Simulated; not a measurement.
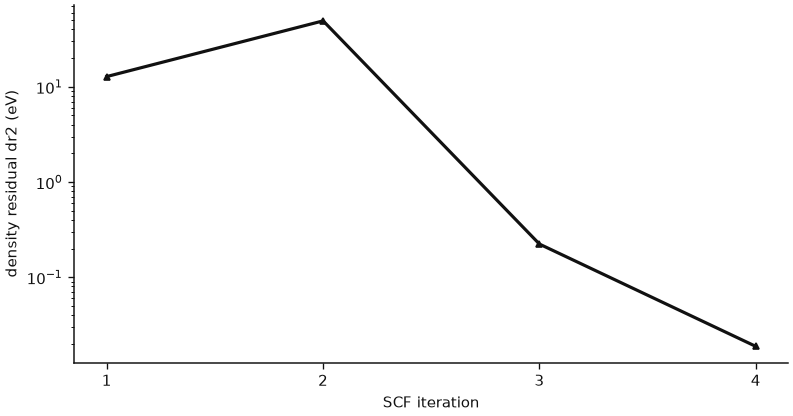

The plot shows the SCF iterations of a calculation: density residual dr2.

ZnBr (4 atoms in the cell), run with an electronic-structure code.

```
crystal:
  lattice:
    - [1.8322562305, 1.0578536279, 9.2954241892]
    - [-1.8322562305, 1.0578536279, 9.2954241892]
    - [0.0, -2.1157072558, 9.2954241892]
  atoms:
    - { symbol: Zn, position: [0.2002048181, 0.2002048181, 0.2002048181] }
    - { symbol: Zn, position: [0.7997951819, 0.7997951819, 0.7997951819] }
    - { symbol: Br, position: [0.4110204342, 0.4110204342, 0.4110204342] }
    - { symbol: Br, position: [0.5889795658, 0.5889795658, 0.5889795658] }
kpoints:
  mp_grid: { grid: [12, 12, 12] }
hamiltonian:
  xc: pbe
  pseudopotentials: { kind: nc }
scf:
  occupations: { method: gaussian, width: 0.1 }
  lower_state_search: full
output:
  forces: true
  eigenvalues: true
  stress: true
```

Run as:
```bash
dft run input.yaml --threads 1 --pin off --max-ram 2560MiB --backend cpu --events-out ev --progress --plain --runs-dir out
```

> Was self-consistency reached?

It was still iterating, at step 4, when the time limit ended it. The residual is still falling at the last step (down to 0.019).

> What is the residual at the start and at the end?

It starts near 13 and ends near 0.019 eV.

Run time: the run behind this (4 atoms in its input) was stopped at its time limit after 1.8 min of wall time on one thread of AMD EPYC 7R43 (Zen 3), with a peak memory of 1.6 GiB. The host was shared with other jobs. The program was a development build.
